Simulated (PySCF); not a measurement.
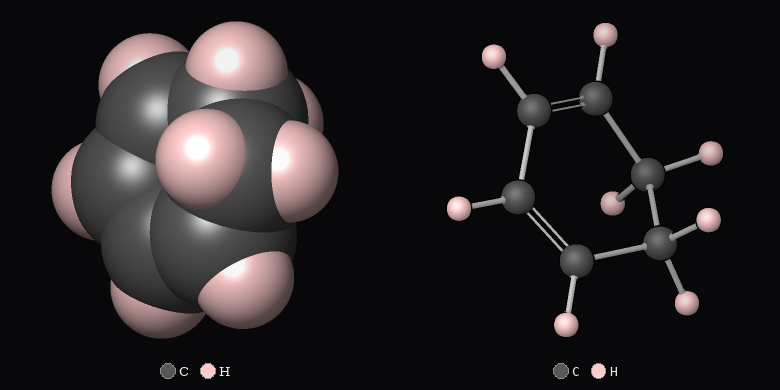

Two views of one molecule.

The geometry was computed by an optimisation with PBE0-D3(BJ)/def2-TZVP. No frequency run is at hand to confirm it as a minimum.

> Count the atoms of each element.

C6H8, 14 atoms: 6 carbon and 8 hydrogen.

> How many atoms are distinct by symmetry?

7: 2 C, 2 C, 2 C, 2 H, 2 H, 2 H, 2 H.

> How many bonds of each kind are drawn?

8 C–H, 6 C–C.

> Does it have rings?

Independent rings (smallest set): 1 of 6 members.

The parts below concern this one geometry. Atoms keep their numbers from picture to picture.

## Shape

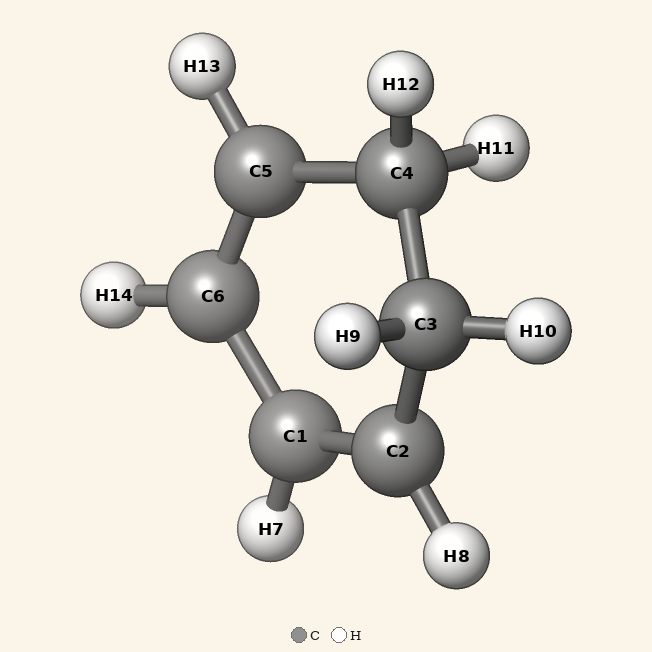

Atoms carry their numbers in the input. No frequency run is at hand to confirm it as a minimum.

Give the bond lengths.

```csv
bond,length (Å),order
C1–C2,1.336,double
C1–C6,1.457,single
C1–H7,1.085,single
C2–C3,1.499,single
C2–H8,1.085,single
C3–C4,1.523,single
C3–H9,1.101,single
C3–H10,1.092,single
C4–C5,1.499,single
C4–H11,1.101,single
C4–H12,1.093,single
C5–C6,1.336,double
C5–H13,1.085,single
C6–H14,1.085,single
```

## Electronic properties

No frequency run is at hand to confirm it as a minimum. Method: PBE0/aug-cc-pVTZ, gas phase (PySCF 2.14.0). Excitations: vertical, linear response.

> Estimate the HOMO–LUMO gap.

5.41 eV.

> What is the lowest vertical singlet excitation?

4.69 eV.

> Give the dipole moment at this level.

0.51 D.

> Give the HOMO energy (Kohn–Sham orbital) at this level.

−6.16 eV.

## NMR shielding

The questions are on isotropic NMR shieldings of the H atoms. No frequency run is at hand to confirm it as a minimum. Method: GIAO ωB97X-D/pcSseg-2 NMR shielding, non-relativistic, gas phase (PySCF 2.14.0).

Give the isotropic NMR shieldings of the H atoms atom by atom.

```
atom  σ (ppm)
  H7    25.31
  H8    25.44
  H9    29.39
 H10    29.59
 H11    29.41
 H12    29.59
 H13    25.44
 H14    25.31
```

## Ring current

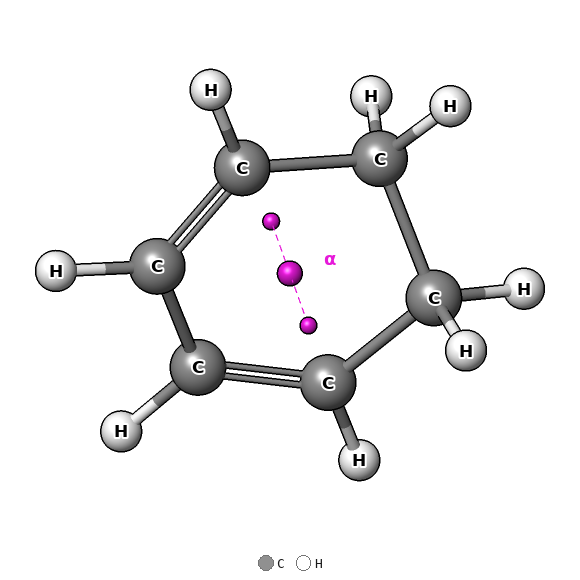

The small points mark where nucleus-independent chemical shifts (NICS) were computed: at the centre of each lettered ring and 1 Å above and below it. No frequency run is at hand to confirm it as a minimum. Properties computed with GIAO B97-2/pcSseg-2 NMR shielding, non-relativistic, gas phase (PySCF 2.14.0).

Give NICS(0), NICS(1) and the out-of-plane component NICS(1)zz for each ring (means of the two sides).

```json
{"ring": "α", "members": "C6", "NICS(0)": "2.2", "NICS(1)": "−0.3", "NICS(1)zz": "3.5"}
```

Values in ppm.

> What do the values say about the ring currents?

Ring α: weak, as in a non-aromatic ring. NICS is one index among several.

## Charges

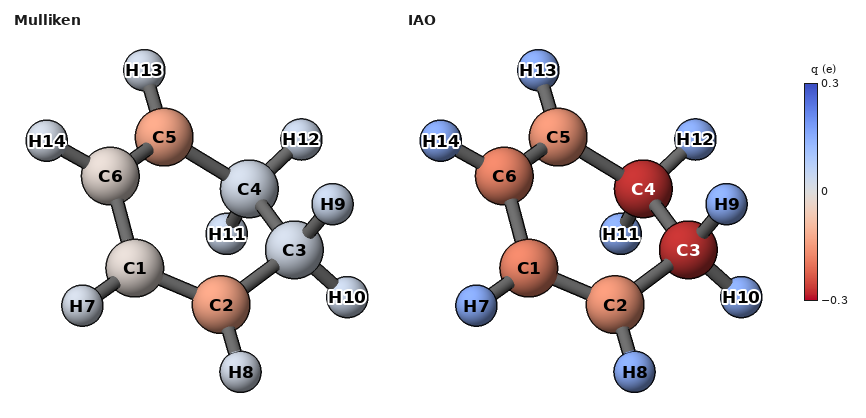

Atomic charges of one calculation by 2 schemes, on one colour scale. No frequency run is at hand to confirm it as a minimum. Computed with PBE0/pcSseg-2 (PySCF 2.14.0).

> Which scheme gives the most polar picture (largest mean size of the charges)?

The IAO charges are the largest in size here.

> On which atom do the schemes disagree most?

On C3 (from −0.27 to 0.02 e); C4 (from −0.27 to 0.02 e).

List the charges (e), one line for each set of equivalent atoms.

```json
{"atom": "C1, C6", "Mulliken": "−0.02", "IAO": "−0.17"}
{"atom": "C2, C5", "Mulliken": "−0.13", "IAO": "−0.15"}
{"atom": "C3, C4", "Mulliken": "0.02", "IAO": "−0.27"}
{"atom": "H7, H14", "Mulliken": "0.02", "IAO": "0.15"}
{"atom": "H8, H13", "Mulliken": "0.03", "IAO": "0.15"}
{"atom": "H9, H11", "Mulliken": "0.04", "IAO": "0.14"}
{"atom": "H10, H12", "Mulliken": "0.04", "IAO": "0.15"}
```

Mulliken values depend strongly on the basis set and can even reverse the polarity of a bond.

Wall-clock times with 14 atoms in the input: B97-2/pcSseg-2 NMR shielding, 27 s; PBE0/pcSseg-2 NMR shielding, 29 s; wB97X-D/pcSseg-2 NMR shielding, 34 s; TDDFT PBE0/aug-cc-pVTZ, 55 s; PBE0-D3(BJ)/def2-TZVP geometry optimisation, 1.8 min. They ran on 2 threads of Intel Xeon Platinum 8488C. Each time covers all that its run computed. The hosts were shared with other jobs, which can slow a run.
